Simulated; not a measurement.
# Abstraction of Br: CHBr3 + BF2 → CHBr2 + BBrF2

Species: CHBr3 (bromoform) `BrC(Br)Br`, singlet; BF2 `F[B]F`, doublet; CHBr2 `Br[CH]Br`, doublet; BBrF2 `FB(F)Br`, singlet. A radical takes Br: the energy is the difference in strength between the C–Br bond broken and the B–Br bond made.

Shapes, held fixed at every level: PBE0-D4/def2-TZVP. Programs: an electronic-structure code. The zero-point and thermal change to 298 K, harmonic and unscaled (PBE0-D4/def2-TZVP), is -1.6 kJ/mol.

```tsv
level	kind	ΔH(298 K) (kJ/mol)	less CCSD(T)/def2-TZVPP
PBE0-D4/def2-TZVPP	global hybrid	-185.9	-1.4
wB97M-V/def2-TZVPP	range-separated hybrid	-190.2	-5.7
wB97X-V/def2-TZVPP	range-separated hybrid	-190.5	-6.0
B2PLYP/def2-TZVPP	double hybrid	-186.4	-1.9
CCSD(T)/def2-SVP	coupled cluster or CI	-202.3	-17.8
CCSD/def2-SVP	coupled cluster or CI	-206.5	-22.0
CCSD(T)/def2-TZVPP	coupled cluster or CI	-184.5	0.0
```

The highest level, CCSD(T)/def2-TZVPP, gives ΔH(298 K) = -184.5 kJ/mol; the levels span -206.5 to -184.5. The column of differences is taken from that level and isn't an error. No measured value is set beside it here. Open shells run unrestricted. Relativity is left out for Br. Outer-core shells of Br are correlated, in sets that cover them unevenly.

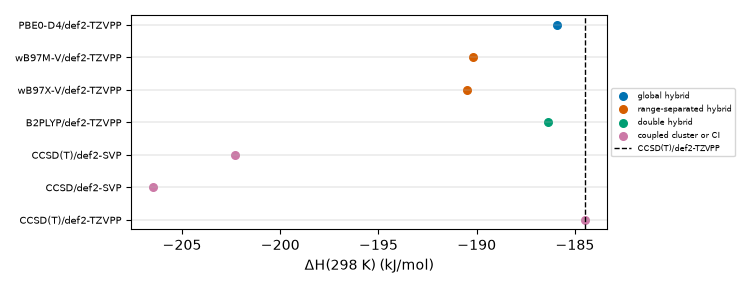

The values of the table, level by level.

Cost: 28 timed runs behind this (inputs of 3 to 5 atoms) needed 0.85 s to 2.4 min of wall time each (median 6.8 s), on 2 to 4 threads of Arm Neoverse N1 or Arm Neoverse V1 (where recorded). Some hosts were shared, so the times are rough. The program was a development build.
